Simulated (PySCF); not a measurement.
## Electronic structure of C7H9PS2 in real space

The calculation's input:

```
{"job": {"kind": "nmr", "xc": "PBE0", "basis": "pcSseg-1"}, "charge": 0, "multiplicity": 1}
C      1.983383     0.853646     0.211506
C      2.198056     0.014487    -0.994581
C      1.429844    -1.011815    -1.341812
P      0.038942    -1.611365    -0.345532
S      0.465894    -2.495105     1.320238
C     -1.157335    -0.257445    -0.220568
C     -1.909799    -0.002720     0.955952
C     -2.727094     1.067728     0.819434
S     -2.596479     1.790282    -0.738183
C     -1.425817     0.636248    -1.216336
H      1.649115     1.851080    -0.077044
H      2.917242     0.963869     0.760691
H      1.237827     0.402213     0.865948
H      3.039862     0.288148    -1.620737
H      1.646427    -1.606086    -2.221080
H     -0.571323    -2.437679    -1.300646
H     -1.822593    -0.602525     1.845081
H     -3.406944     1.486238     1.534684
H     -0.999012     0.680052    -2.198987
```

Run with:

```sh
OMP_NUM_THREADS=1 python probes_run.py task.json out
```

Geometry: GFN2-xTB.

All numbers below come from PBE0/pcSseg-1, SCF density, gas phase, non-relativistic in PySCF.

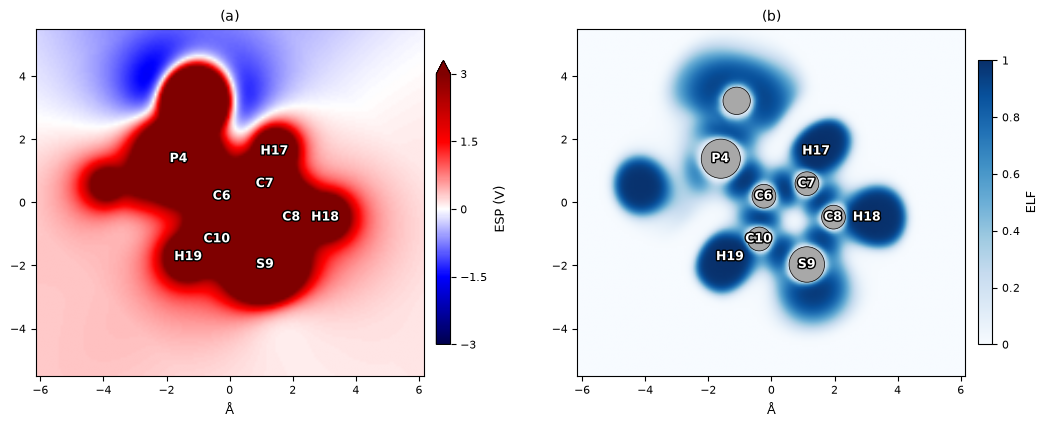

Figure 1. (a) electrostatic potential; (b) ELF on the plane of atoms C7, C8 and S9. Grey discs cover the atomic cores in the ELF map.

Q: What do the fields say about this system?

A:
- Atoms in the plane: P, C, S and H.
- C–C (1.35 Å): the ELF peaks at about 0.95 between the atoms: localised, covalent bonding.
- C–S (1.71 Å): the ELF peaks at about 0.90 between the atoms, as expected for localised, covalent bonding.
- C–P (1.81 Å): the ELF peaks at about 0.95 between the atoms (localised, covalent bonding).
- C–H (1.07 Å): the ELF climbs to about 1 towards the hydrogen, as it does in any bond to H (an ordinary covalent bond to hydrogen).
- C–C (1.42 Å): the ELF peaks at about 0.95 between the atoms; a covalent bond.
- The ELF also peaks beside S9 and S5, away from the bonds: lone-pair regions.
- In this plane, outside the dense part of the molecule, the potential is most negative (−1.5 V) near S5, which lies off the plane.

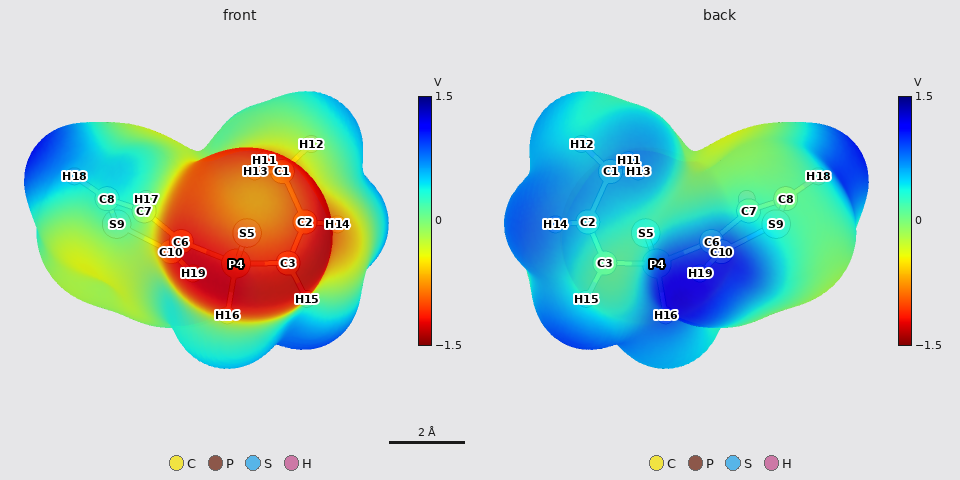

Figure 2. The electrostatic potential painted on the density surface at 0.001 e/bohr³, seen from the front and from behind; red is negative and blue positive.

Q: Which sites attract a positive test charge, and which a negative one?

A: A positive charge is drawn to the negative regions and a negative charge to the positive ones. The most negative region (about −1.3 V) lies over S5, the most positive (about +1.2 V) over H19.

Q: What dipole moment does the calculation give?

A: Its dipole moment is 4.40 D.

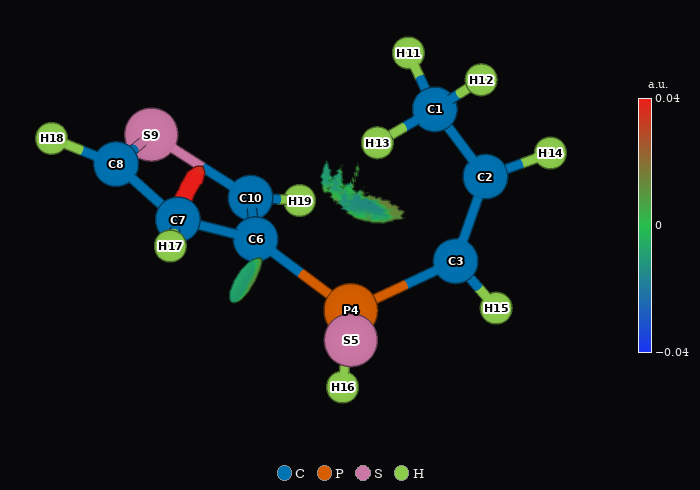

Figure 3. Non-covalent interaction (NCI) plot: the surface where the reduced density gradient is 0.4, for densities under 0.05 a.u., coloured by sign(λ₂)ρ; seen across its widest extent.

Q: Identify the weak interactions.

A:
- Between H13 and C1 on one side and P4 and C3 on the other: a weak contact, attractive (blue-green) on one side and crowded (olive to red) on the other
- Near H17, C7 and S5: mostly steric crowding (olive to red)
- Inside the ring or cage of C6, C7, C8, S9 and C10: steric crowding (red)

Run time: the PBE0/pcSseg-1 NMR shielding run behind this (19 atoms in its input) took 2.9 min (wall time) on one thread (processor not recorded).
